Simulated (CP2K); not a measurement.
**CH3F3Si (methyltrifluorosilane) at BLYP-D3(BJ)/DZVP-MOLOPT-SR-GTH (core potential)**

What is the vertical ionisation energy of CH3F3Si (methyltrifluorosilane) at BLYP-D3(BJ)/DZVP-MOLOPT-SR-GTH (core potential)? 

The results are computed with CP2K 2026.2.

2 further runs of the same task are left out: 1 that didn't finish, 1 set aside as unsound or not needed.

**1. The structure to begin with**

CH3F3Si: 8 atoms, total charge 0, spin state singlet. As SMILES, `C[Si](F)(F)F`. Geometry: relaxed at PBE0-D4/def2-TZVP.

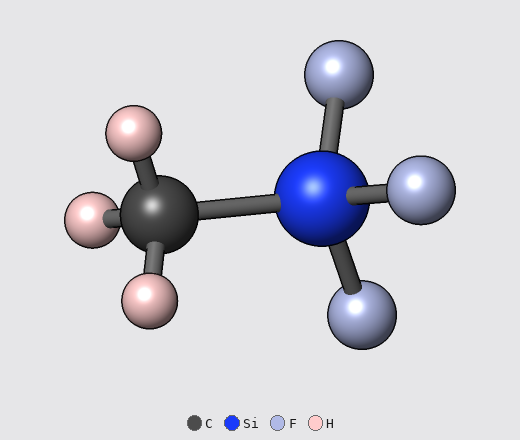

Viewed from a chosen angle; carbon dark grey, silicon blue, fluorine light blue, hydrogen pink.

**2. A single-point energy at BLYP-D3(BJ)/DZVP-MOLOPT-SR-GTH (core potential)**

Input file molecule.xyz:

```xyz
8

C     -0.805300    -0.182700     0.524000
Si     0.702800     0.141500    -0.456400
F      1.973400    -0.547200     0.179200
F      0.569400    -0.403000    -1.932400
F      1.014000     1.686000    -0.557800
H     -1.002200    -1.255200     0.579500
H     -0.690300     0.199900     1.540100
H     -1.669800     0.303700     0.067900
```

Input file gas.inp:

```
&GLOBAL
   PROJECT_NAME gas
   RUN_TYPE ENERGY
   PRINT_LEVEL MEDIUM
&END GLOBAL

&FORCE_EVAL
   METHOD QS
   &DFT
      BASIS_SET_FILE_NAME BASIS_MOLOPT
      POTENTIAL_FILE_NAME GTH_POTENTIALS
      &QS
         METHOD GPW
         EPS_DEFAULT 1.0E-10
      &END QS
      # plane-wave cutoff in Ry
      &MGRID
         CUTOFF 400
         REL_CUTOFF 50
         NGRIDS 4
      &END MGRID
      # no periodic images
      &POISSON
         PERIODIC NONE
         POISSON_SOLVER MULTIPOLE
      &END POISSON
      # self-consistent field
      &SCF
         SCF_GUESS ATOMIC
         EPS_SCF 1.0E-06
         MAX_SCF 40
         &OT
            MINIMIZER DIIS
            PRECONDITIONER FULL_ALL
         &END OT
         &OUTER_SCF
            EPS_SCF 1.0E-06
            MAX_SCF 10
         &END OUTER_SCF
      &END SCF
      # functional
      &XC
         &XC_FUNCTIONAL BLYP
         &END XC_FUNCTIONAL
         &VDW_POTENTIAL
            POTENTIAL_TYPE PAIR_POTENTIAL
            &PAIR_POTENTIAL
               TYPE DFTD3(BJ)
               PARAMETER_FILE_NAME dftd3.dat
               REFERENCE_FUNCTIONAL BLYP
               R_CUTOFF 15
            &END PAIR_POTENTIAL
         &END VDW_POTENTIAL
      &END XC
      &PRINT
         &MOMENTS
            PERIODIC F
            REFERENCE COM
            MAX_MOMENT 1
         &END MOMENTS
         &MO_CUBES
            NLUMO 1
            NHOMO -1
            WRITE_CUBE F
         &END MO_CUBES
         &HIRSHFELD OFF
         &END HIRSHFELD
      &END PRINT
   &END DFT
   &SUBSYS
      &CELL
         ABC 10.6 9.9 10.5
         PERIODIC NONE
      &END CELL
      &TOPOLOGY
         COORD_FILE_NAME molecule.xyz
         COORD_FILE_FORMAT XYZ
         &CENTER_COORDINATES
         &END CENTER_COORDINATES
      &END TOPOLOGY
      &KIND C
         BASIS_SET DZVP-MOLOPT-SR-GTH-q4
         POTENTIAL GTH-BLYP-q4
      &END KIND
      &KIND Si
         BASIS_SET DZVP-MOLOPT-SR-GTH-q4
         POTENTIAL GTH-BLYP-q4
      &END KIND
      &KIND F
         BASIS_SET DZVP-MOLOPT-SR-GTH-q7
         POTENTIAL GTH-BLYP-q7
      &END KIND
      &KIND H
         BASIS_SET DZVP-MOLOPT-SR-GTH-q1
         POTENTIAL GTH-BLYP-q1
      &END KIND
   &END SUBSYS
&END FORCE_EVAL
```

Launch:

```
OMP_NUM_THREADS=1 cp2k.psmp -i gas.inp -o gas.out
```

What it wrote:

```text
CP2K| version string:                                       CP2K version 2026.2
 CP2K| Input file name                                                   gas.inp

 GLOBAL| Basis set file name                                        BASIS_MOLOPT
 GLOBAL| Potential file name                                      GTH_POTENTIALS
 GLOBAL| Coordinate file name                                       molecule.xyz
 GLOBAL| Method name                                                        CP2K
 GLOBAL| Project name                                                        gas
 GLOBAL| Run type                                                         ENERGY
 GLOBAL| FFT library                                                       FFTW3
 GLOBAL| Diagonalization library                                       ScaLAPACK
 GLOBAL| Global print level                                               MEDIUM
 GLOBAL| Total number of message passing processes                             1
 GLOBAL| Number of threads for this process                                    1
 GLOBAL| CPU model name                                                  UNKNOWN

 CELL| Volume [angstrom^3]:                                          1101.870000
 CELL| Vector a [angstrom]:      10.600     0.000     0.000   |a| =    10.600000
 CELL| Vector b [angstrom]:       0.000     9.900     0.000   |b| =     9.900000
 CELL| Vector c [angstrom]:       0.000     0.000    10.500   |c| =    10.500000
 CELL| Angle (b,c), alpha [degree]:                                    90.000000
 CELL| Angle (a,c), beta  [degree]:                                    90.000000
 CELL| Angle (a,b), gamma [degree]:                                    90.000000
 CELL| Numerically orthorhombic:                                             YES
 CELL| Periodicity                                                          NONE

 GENERATE|  Preliminary Number of Bonds generated:                             0
 GENERATE|  Achieved consistency in connectivity generation.

 PW_GRID| Information for grid number                                          1
 PW_GRID| Cutoff [a.u.]                                                     28.3
 PW_GRID| spherical cutoff:                                                   NO
 PW_GRID|   Bounds   1              0      49                Points:          50
 PW_GRID|   Bounds   2              0      49                Points:          50
 PW_GRID|   Bounds   3              0      49                Points:          50
 PW_GRID| Volume element (a.u.^3)  0.5949E-01     Volume (a.u.^3)      7435.7874
 PW_GRID| Grid span                                                    HALFSPACE

 DFT| Spin restricted Kohn-Sham (RKS) calculation                            RKS
 DFT| Multiplicity                                                             1
 DFT| Number of spin states                                                    1
 DFT| Charge                                                                   0
 DFT| Self-interaction correction (SIC)                                       NO
 DFT| Cutoffs: density                                              1.000000E-10
 DFT|          gradient                                             1.000000E-10
 DFT|          tau                                                  1.000000E-10
 DFT|          cutoff_smoothing_range                               0.000000E+00
 DFT| XC density smoothing                                                  NONE
 DFT| XC derivatives                                                          PW

 FUNCTIONAL| BECKE88:
 FUNCTIONAL| LYP:

 vdW POTENTIAL|                                                   Pair Potential
 vdW POTENTIAL|          DFT-D3 (Version 3.1)
 vdW POTENTIAL|          Potential Form: S. Grimme et al, JCP 132: 154104 (2010)
 vdW POTENTIAL|          BJ Damping: S. Grimme et al, JCC 32: 1456 (2011)
 vdW POTENTIAL|          Cutoff Radius [Bohr]:                             28.35
 vdW POTENTIAL|          s6 Scaling Factor:                               1.0000
 vdW POTENTIAL|          a1 Damping Factor:                               0.4298
 vdW POTENTIAL|          s8 Scaling Factor:                               2.6996
 vdW POTENTIAL|          a2 Damping Factor:                               4.2359
 vdW POTENTIAL|          Cutoff for CN calculation:                   0.1000E-05

 QS| Method:                                                                 GPW
 QS| Density plane wave grid type                        NON-SPHERICAL FULLSPACE
 QS| Number of grid levels:                                                    4
 QS| Density cutoff [a.u.]:                                                200.0
 QS| Multi grid cutoff [a.u.]: 1) grid level                               200.0
 QS|                           2) grid level                                66.7
 QS|                           3) grid level                                22.2
 QS|                           4) grid level                                 7.4
 QS| Grid level progression factor:                                          3.0
 QS| Relative density cutoff [a.u.]:                                        25.0
 QS| Interaction thresholds: eps_pgf_orb:                                1.0E-05
 QS|                         eps_filter_matrix:                          0.0E+00
 QS|                         eps_core_charge:                            1.0E-12
 QS|                         eps_rho_gspace:                             1.0E-10
 QS|                         eps_rho_rspace:                             1.0E-10
 QS|                         eps_gvg_rspace:                             1.0E-05
[... 172 lines left out ...]
  Step     Update method      Time    Convergence         Total energy    Change
[... 1 line left out ...]
  Decoupling Energy:                                               0.0060359524
[... 1 line left out ...]
  Decoupling Energy:                                               0.0011317531
[... 1 line left out ...]
  Decoupling Energy:                                               0.0014229878
[... 1 line left out ...]
  Decoupling Energy:                                               0.0014722094
[... 1 line left out ...]
  Decoupling Energy:                                               0.0008095741
[... 1 line left out ...]
  Decoupling Energy:                                               0.0006605913
[... 1 line left out ...]
  Decoupling Energy:                                               0.0005362474
[... 1 line left out ...]
  Decoupling Energy:                                               0.0004242408
[... 1 line left out ...]
  Decoupling Energy:                                               0.0004048781
[... 1 line left out ...]
  Decoupling Energy:                                               0.0001320625
[... 1 line left out ...]
  Decoupling Energy:                                               0.0001673467
[... 1 line left out ...]
  Decoupling Energy:                                               0.0002594556
[... 1 line left out ...]
  Decoupling Energy:                                               0.0002095275
[... 1 line left out ...]
  Decoupling Energy:                                               0.0002072797
[... 1 line left out ...]
  Decoupling Energy:                                               0.0002254949
[... 1 line left out ...]
  Decoupling Energy:                                               0.0002209035
[... 1 line left out ...]
  Decoupling Energy:                                               0.0002221455
[... 1 line left out ...]
  Decoupling Energy:                                               0.0002209508
[... 1 line left out ...]
  Decoupling Energy:                                               0.0002214942
[... 1 line left out ...]
  Decoupling Energy:                                               0.0002213764
[... 1 line left out ...]
  Decoupling Energy:                                               0.0002213692
[... 1 line left out ...]
  Decoupling Energy:                                               0.0002212600
[... 1 line left out ...]
  Decoupling Energy:                                               0.0002212550
[... 1 line left out ...]
  Decoupling Energy:                                               0.0002212219
    24 OT DIIS     0.15E+00    0.9     0.00004516       -84.2951457024 -2.59E-07
  Decoupling Energy:                                               0.0002212823
    25 OT DIIS     0.15E+00    0.9     0.00003074       -84.2951458467 -1.44E-07
  Decoupling Energy:                                               0.0002212224
    26 OT DIIS     0.15E+00    0.9     0.00001844       -84.2951458920 -4.53E-08
  Decoupling Energy:                                               0.0002212335
    27 OT DIIS     0.15E+00    0.9     0.00001361       -84.2951459201 -2.81E-08
  Decoupling Energy:                                               0.0002212260
    28 OT DIIS     0.15E+00    0.9     0.00001170       -84.2951459272 -7.09E-09
  Decoupling Energy:                                               0.0002212316
    29 OT DIIS     0.15E+00    0.9     0.00000600       -84.2951459350 -7.79E-09
  Decoupling Energy:                                               0.0002212276
    30 OT DIIS     0.15E+00    0.9     0.00000478       -84.2951459375 -2.50E-09
  Decoupling Energy:                                               0.0002212315
    31 OT DIIS     0.15E+00    0.9     0.00000368       -84.2951459388 -1.32E-09
  Decoupling Energy:                                               0.0002212286
    32 OT DIIS     0.15E+00    0.9     0.00000263       -84.2951459394 -5.44E-10
  Decoupling Energy:                                               0.0002212318
    33 OT DIIS     0.15E+00    0.9     0.00000175       -84.2951459398 -4.63E-10
  Decoupling Energy:                                               0.0002212302
    34 OT DIIS     0.15E+00    0.9     0.00000139       -84.2951459400 -1.50E-10
  Decoupling Energy:                                               0.0002212307
    35 OT DIIS     0.15E+00    0.9     0.00000096       -84.2951459401 -1.21E-10

  *** SCF run converged in    35 steps ***

  Electronic density on regular grids:        -32.0000000523       -0.0000000523
  Core density on regular grids:               31.9999999984       -0.0000000016
  Total charge density on r-space grids:       -0.0000000539
  Total charge density g-space grids:          -0.0000000539

  Overlap energy of the core charge distribution:               0.00000090430947
  Self energy of the core charge distribution:               -221.76065795435170
  Core Hamiltonian energy:                                     62.85672191653228
  Hartree energy:                                              92.75020311350295
  Exchange-correlation energy:                                -18.13108911672356
  Dispersion energy:                                           -0.01032480336742

  Total energy:                                               -84.29514594009797

  outer SCF iter =    1 RMS gradient =   0.96E-06 energy =        -84.2951459401
  outer SCF loop converged in   1 iterations or   35 steps

 !-----------------------------------------------------------------------------!
                     Mulliken Population Analysis

 #  Atom  Element  Kind  Atomic population                           Net charge
       1     C        1          4.340344                             -0.340344
       2     Si       2          2.978902                              1.021098
       3     F        3          7.306468                             -0.306468
[... 4 lines of this table left out ...]
       8     H        4          0.921723                              0.078277
 # Total charge                             32.000000                  0.000000

 !-----------------------------------------------------------------------------!

 ELECTRIC/MAGNETIC MOMENTS
  Reference Point [Bohr]             11.13020982      9.23025268      9.38145939
  Charges
    Electronic=    -32.00000000    Core=    32.00000000    Total=     0.00000000
  Dipoles are based on the traditional operator.
  Dipole moment [Debye]
    X= -0.1967184E+01 Y= -0.4243945E+00 Z=  0.1272172E+01  Total=      2.3808287

  Eigenvalues of the occupied subspace spin            1
 ---------------------------------------------
      -1.12788394     -1.10152269     -1.10038487     -0.66117953
      -0.51858768     -0.45763773     -0.45677040     -0.42926849
      -0.40505676     -0.40448609     -0.39540541     -0.39522767
      -0.36881863     -0.36806208     -0.36364967     -0.32670405
 Fermi Energy [eV] :   -8.890069

  Using OT eigensolver for additional unoccupied orbitals spin            1
  Lowest Eigenvalues of the unoccupied subspace spin            1
 -----------------------------------------------------
 WARNING : did not converge in ot_eigensolver
 number of iterations          299  exceeded maximum
 current gradient / target gradient   8.2009596404386266E-005  /    1.0000000000000001E-005
       0.04631928

 HOMO - LUMO gap [eV] :   10.150481

 ENERGY| Total FORCE_EVAL ( QS ) energy [hartree]            -84.295145940097967

 MEMORY| Estimated peak process memory [MiB]                                 855

 -------------------------------------------------------------------------------
 ----                             MULTIGRID INFO                            ----
 -------------------------------------------------------------------------------
 count for grid        1:          14282          cutoff [a.u.]          200.00
 count for grid        2:           8675          cutoff [a.u.]           66.67
 count for grid        3:           5874          cutoff [a.u.]           22.22
 count for grid        4:           1127          cutoff [a.u.]            7.41
 total gridlevel count  :          29958

 -------------------------------------------------------------------------------
 -                                                                             -
 -                                T I M I N G                                  -
 -                                                                             -
 -------------------------------------------------------------------------------
 SUBROUTINE                       CALLS  ASD         SELF TIME        TOTAL TIME
                                MAXIMUM       AVERAGE  MAXIMUM  AVERAGE  MAXIMUM
 CP2K                                 1  1.0    0.058    0.058   32.483   32.483
 qs_energies                          1  2.0    0.000    0.000   31.986   31.986
 scf_env_do_scf                       1  3.0    0.000    0.000   30.384   30.384
 scf_env_do_scf_inner_loop           35  4.0    0.003    0.003   29.567   29.567
 qs_ks_update_qs_env                 36  5.0    0.000    0.000   25.021   25.021
 rebuild_ks_matrix                   35  6.0    0.000    0.000   25.019   25.019
 qs_ks_build_kohn_sham_matrix        35  7.0    0.004    0.004   25.019   25.019
 fft_wrap_pw1pw2                    601 10.3    0.010    0.010   20.096   20.096
 fft_wrap_pw1pw2_200                388 11.8    0.118    0.118   19.285   19.285
 qs_vxc_create                       35  8.0    0.001    0.001   18.143   18.143
 xc_vxc_pw_create                    35  9.0    0.315    0.315   18.142   18.142
 fft3d_s                            602 12.3   12.477   12.477   12.485   12.485
 xc_pw_derive                       210 11.0    0.002    0.002   11.643   11.643
 xc_rho_set_and_dset_create          35 10.0    1.268    1.268    9.154    9.154
 xc_pw_divergence                    35 10.0    0.001    0.001    8.573    8.573
 -------------------------------------------------------------------------------

 -------------------------------------------------------------------------------
```

It took 33 s on 1 thread of Arm Neoverse V1, shared host; peak memory 0.83 GiB.

(Part 1 of 2 ends here.)
